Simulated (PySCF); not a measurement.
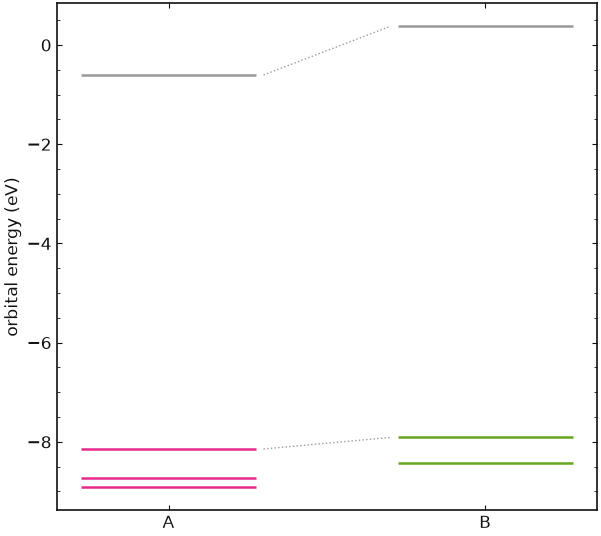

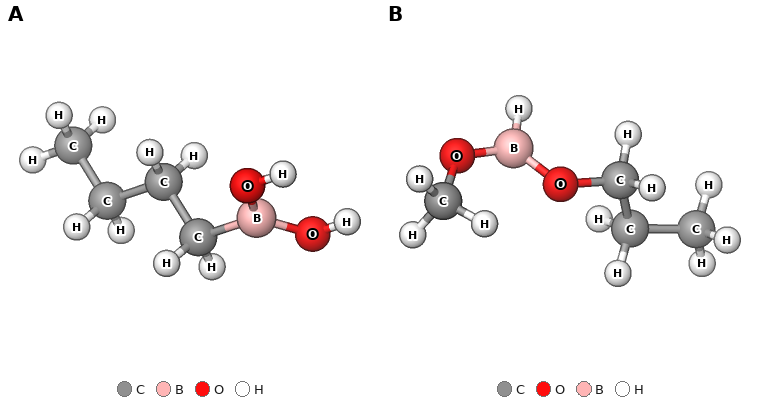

Related molecules: A is C₄H₁₁BO₂ (1-butaneboronic acid), SMILES CCCCB(O)O; B is C₄H₁₁BO₂, SMILES CCCOBOC. Frontier orbital energies, B3LYP/def2-SVPD, PySCF, at a GFN2-xTB geometry (no frequency check); drawn are at most three filled levels and, in grey, the LUMO with any level within 0.03 eV of it; dotted lines join the HOMOs and the LUMOs.

Q: What does the change do to the frontier levels?

A: From A to B the HOMO rises by 0.23 eV and the LUMO rises by 0.98 eV, so the separation goes from 7.54 to 8.29 eV.

Caveats, for all or some of the runs: empty levels above zero depend strongly on the basis; one conformer of a flexible molecule; the tight-binding geometry is rougher than a DFT one and adds to the error.

Timing: of two timed runs behind this (TDDFT B3LYP/def2-SVPD; inputs of 18 atoms), the shorter needed 60 s of wall time and the longer 62 s, on one thread of Arm Neoverse V1. The hosts were shared, so the times are rough.
